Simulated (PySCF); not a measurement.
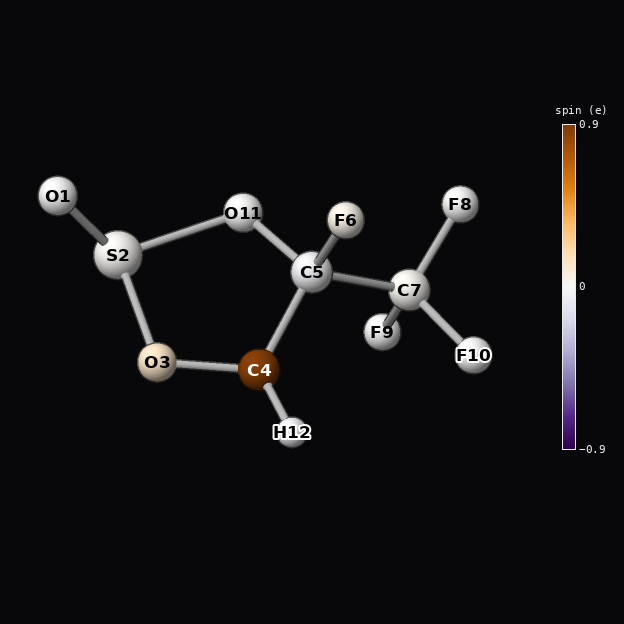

Atoms are coloured by their Mulliken spin populations. Charge 0, doublet. Computed geometry: GFN2-xTB optimisation. No frequency run is at hand to confirm it as a minimum. Method: UKS B3LYP, pcH-1 on C F H O S, non-relativistic (PySCF 2.14.0).

Which atom carries the largest spin population?

Answer. C4 (0.87 e).

Which atom has the lowest spin population?

Answer. H12 (−0.04 e); a negative value comes from spin polarisation.

Give the Mulliken spin populations atom by atom.

```json
{"atom": "O1", "value (e)": "0.00"}
{"atom": "S2", "value (e)": "0.01"}
{"atom": "O3", "value (e)": "0.13"}
{"atom": "C4", "value (e)": "0.87"}
{"atom": "C5", "value (e)": "−0.02"}
{"atom": "F6", "value (e)": "0.04"}
{"atom": "C7", "value (e)": "0.02"}
{"atom": "F8", "value (e)": "0.00"}
{"atom": "F9", "value (e)": "0.00"}
{"atom": "F10", "value (e)": "0.00"}
{"atom": "O11", "value (e)": "0.00"}
{"atom": "H12", "value (e)": "−0.04"}
```

Mulliken values depend strongly on the basis set.

The PySCF run behind this (12 atoms in its input) took 2.1 min of wall time on one thread of Arm Neoverse V1, with a peak memory of 1.2 GiB. The host was shared with other jobs.
